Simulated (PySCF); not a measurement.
**C3H6O3 (SMILES COC(=O)OC): density, localisation and related maps**

```xyz
12

C     2.3192   -0.0892    0.0687
O     1.0755   -0.5554    0.5627
C    -0.0017    0.0100    0.0343
O    -0.0008    0.8692   -0.8103
O    -1.0800   -0.5291    0.5872
C    -2.3222   -0.0242    0.1280
H     2.4458    0.9836    0.2753
H     3.0875   -0.6679    0.5935
H     2.3957   -0.2529   -1.0161
H    -3.0944   -0.5910    0.6601
H    -2.4259   -0.1666   -0.9574
H    -2.4157    1.0480    0.3548
```

Geometry: PBE0-D3(BJ)/ma-def2-SVP.

Computed with DFT single point, gas phase, functional PBE0 (PySCF 2.14.0, density-fitted response routines).

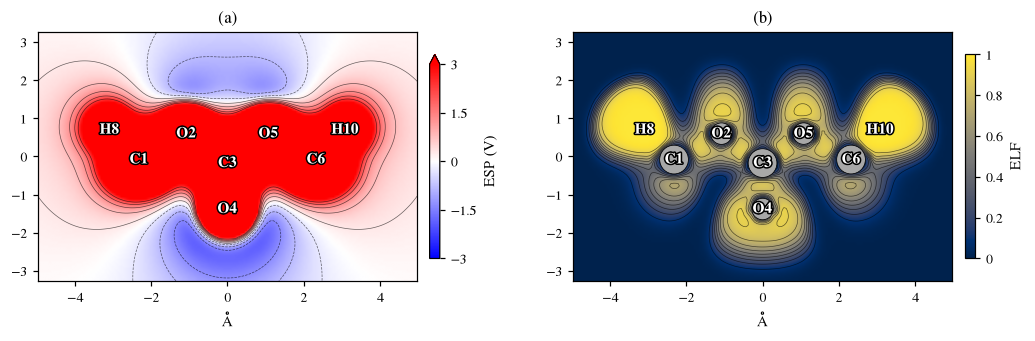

Figure 1. (a) molecular electrostatic potential; (b) ELF on the plane of atoms C1, O2 and C3. Grey discs cover the atomic cores in the ELF map.

**What do the fields say about this system?**

- The plane passes through C, O and H nuclei.
- C–O (1.20 Å): the ELF peaks at about 0.85 between the atoms: a multiple bond.
- C–H (1.10 Å): the ELF climbs to about 1 towards the hydrogen, as it does in any bond to H; an ordinary covalent bond to hydrogen.
- C–O (1.33 Å): the ELF peaks at about 0.90 between the atoms, as expected for a shared but strongly polarised pair.
- The ELF also peaks beside O4, O2 and O5, away from the bonds: lone-pair regions.
- In this plane, outside the dense part of the molecule, the potential is most negative (−1.8 V) near O4.

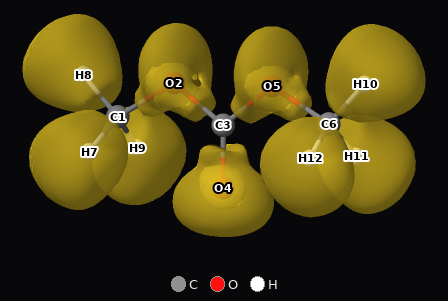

Figure 2. Isosurface of the ELF at 0.75 (yellow), seen at a tilt. Core shells and regions of very low density are left out.

**Where are the electrons localised?**

At this value the surface marks out six regions around hydrogen nuclei and three regions on O in which the atom's valence shell and bonds are merged.

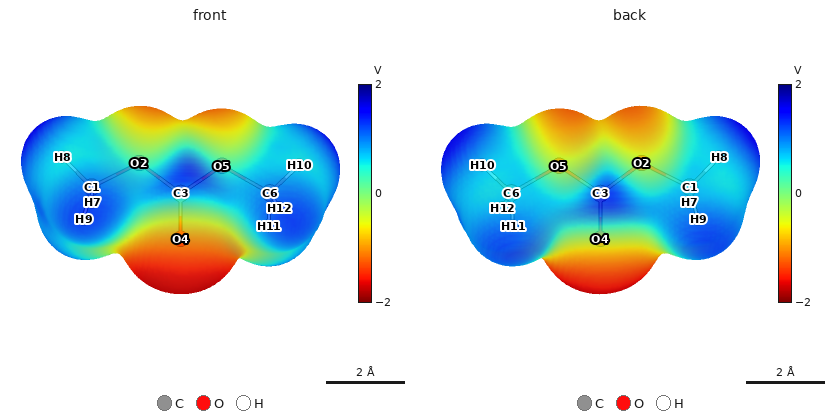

Figure 3. The molecular electrostatic potential painted on the density surface at 0.004 e/bohr³, seen from the front and from behind; the colour scale runs from red (negative) to blue (positive).

**Describe the electrostatic potential map.**

The most negative region (about −1.7 V) lies over O4, the most positive (about +1.5 V) over H8 and H10. O4 is a likely acceptor of a hydrogen bond.

The PySCF run behind this (12 atoms in its input) took 14 s of wall time on one thread of Arm Neoverse V1, with a peak memory of 0.67 GiB. The host was shared with other jobs.
